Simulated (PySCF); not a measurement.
## Single-point calculation of C₂

C₂, computed with BLYP/aug-cc-pVTZ, RKS (PySCF 2.14.0).

A bond length was changed on purpose from its optimised value.

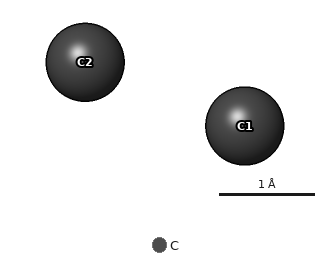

The structure (ball-and-stick view, seen at an oblique angle; atoms are numbered from 1 in the order of the input). Sticks are drawn by distance; a stretched bond gets none, so the picture shows separate pieces.

The input (job.py)
```python
from pyscf import gto, dft

molecule = gto.M(
    atom=[
    ('C', (0.000000, 0.000000, -0.928640)),
    ('C', (0.000000, 0.000000, 1.160760)),
],
    basis='aug-cc-pvtz',
    max_memory=1860,
    spin=0,
    verbose=3,
)

myscf = dft.RKS(molecule)
myscf.xc = 'blyp'
myscf.grids.level = 5
myscf.conv_tol = 1e-10
myscf.kernel()
if not myscf.converged:
    myscf = myscf.newton().run(myscf.mo_coeff, myscf.mo_occ)

etot = myscf.e_tot
print(f'total energy: {etot:.8f} hartree')
```

Hardware: 1 thread of Intel Xeon @ 2.90GHz (Ice Lake), 16 GiB of memory available, shared host.

Launched with:
```bash
OMP_NUM_THREADS=1 python job.py
```

Output
```
SCF not converged.
SCF energy = -75.7538650287024

WARN: HOMO -0.21954218846003903 > LUMO -0.22861094028150666 was found in the canonicalized orbitals.

converged SCF energy = -75.7554342807927
total energy: -75.75543428 hartree
```

Summary

- outcome: converged
- total energy: −75.755434 hartree
- basis functions: 92
- HOMO: −5.97 eV
- LUMO: −6.22 eV
- dipole moment: 0.00 D
- wall time: 23 s
- peak memory: 0.46 GiB

Remarks

Further notes kept with the run: occupied level above an empty one.
